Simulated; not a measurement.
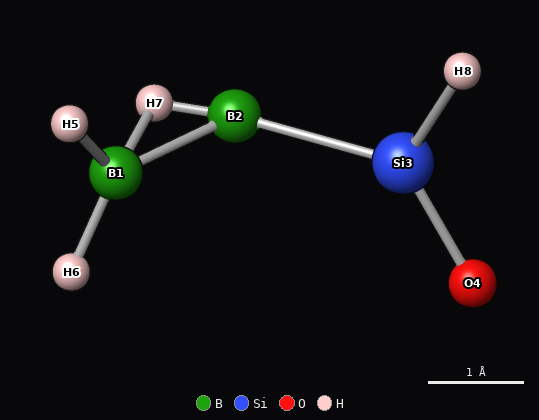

B2SiH4O, before the relaxation. Style: ball-and-stick. Shown at a tilt.

The run was meant to prepare an end point of a later path (hydrogen shift) calculation, from a guessed geometry; whether the relaxed structure still is that end point isn't judged here.

Theory: RKS revPBE-D4/6-31G* in the program.

Input file:
```yaml
crystal:
  periodic: [false, false, false]
  atoms:
    - { symbol: B, position_ang: [-1.23972, 0.75195, -0.45239] }
    - { symbol: B, position_ang: [0.20409, 0.12489, -0.71493] }
    - { symbol: Si, position_ang: [1.05844, -0.78801, 0.78457] }
    - { symbol: O, position_ang: [0.81475, -2.23466, 1.15712] }
    - { symbol: H, position_ang: [-1.41086, 1.83701, -0.03338] }
    - { symbol: H, position_ang: [-2.22742, 0.13232, -0.59569] }
    - { symbol: H, position_ang: [-0.31886, 0.63642, -1.16482] }
    - { symbol: H, position_ang: [1.99423, 0.03767, 1.57754] }
basis:
  gaussian: { orbitals: "6-31G*" }
hamiltonian:
  xc: revpbe
  dispersion: d4
relax:
  f_tol: 0.02
  max_steps: 50
output:
  orbitals: {}
```

Run as
```bash
dft run input.yaml --threads 1 --pin off --max-ram 2048MiB --backend cpu --events-out ev --progress --plain --runs-dir out
```

Where does the relaxation end?

H7 moves most after the best rigid fit: 1.13 Å. By element the largest moves are H 1.13 Å, B 0.27 Å, O 0.11 Å, Si 0.07 Å. Near-neighbour distances that change, for instance: B1–H7 1.170 → 2.554 Å, B2–H7 0.859 → 1.207 Å, B2–Si3 1.952 → 2.026 Å, Si3–O4 1.514 → 1.560 Å. Bonds break, among them: B1–H7 (1.17 → 2.55 Å). Among the angles between lasting bonds that change: B1–B2–H7 45.7° → 128.4°, Si3–B2–H7 161.3° → 115.9°, O4–Si3–H8 120.2° → 122.5°. After 18 accepted moves (19 points after the start) the energy has fallen by 470.1 kJ/mol. Largest force component: 14 eV/Å at the start, 0.014 eV/Å at the end. The line search rejected the trial step at point 13 of the run, counted from 0.

Step by step:

| step | E − E(0), kJ/mol | largest force component, eV/Å | note |
| --- | --- | --- | --- |
| 0 | 0.00 | 14.3605 |  |
| 1 | -291.16 | 5.5586 |  |
| 2 | -364.04 | 1.8525 |  |
| 3 | -379.41 | 1.6026 |  |
| 4 | -395.34 | 1.0788 |  |
| 5 | -418.30 | 0.7240 |  |
| 6 | -429.40 | 1.0321 |  |
| 7 | -444.69 | 0.3105 |  |
| 8 | -449.18 | 0.2860 |  |
| 9 | -455.75 | 0.3152 |  |
| 10 | -460.12 | 0.5608 |  |
| 11 | -461.32 | 0.5894 |  |
| 12 | -468.52 | 0.1289 |  |
| 13 | -467.19 | 0.2479 | rejected |
| 14 | -469.57 | 0.1242 |  |
| 15 | -469.94 | 0.1132 |  |
| 16 | -470.05 | 0.0982 |  |
| 17 | -470.12 | 0.0631 |  |
| 18 | -470.12 | 0.0598 |  |
| 19 | -470.15 | 0.0139 |  |

Final geometry:

```xyz
8

B    -1.4438    0.8123   -0.2894
B     0.0217    0.2429   -0.6858
Si    1.0050   -0.7447    0.7845
O     0.7866   -2.2646    1.0581
H    -1.6016    1.9228    0.1687
H    -2.4312    0.1139   -0.3451
H     0.5907    0.3101   -1.7487
H     1.9472    0.1048    1.6157
```

The end point in the same view:

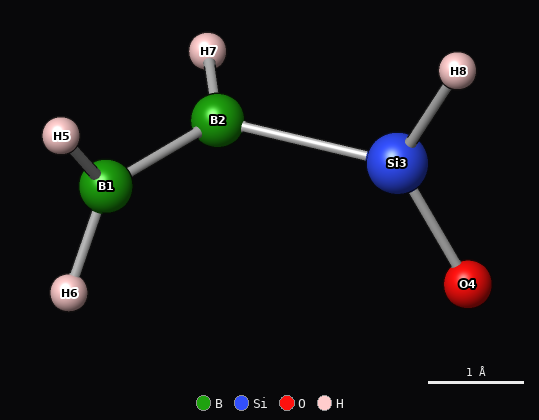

Timing: the revPBE-D4/6-31G* relaxation behind this (8 atoms in its input) needed 70 s on one thread of Arm Neoverse N1, with a peak memory of 0.13 GiB. The host was shared, and the program was a development build.
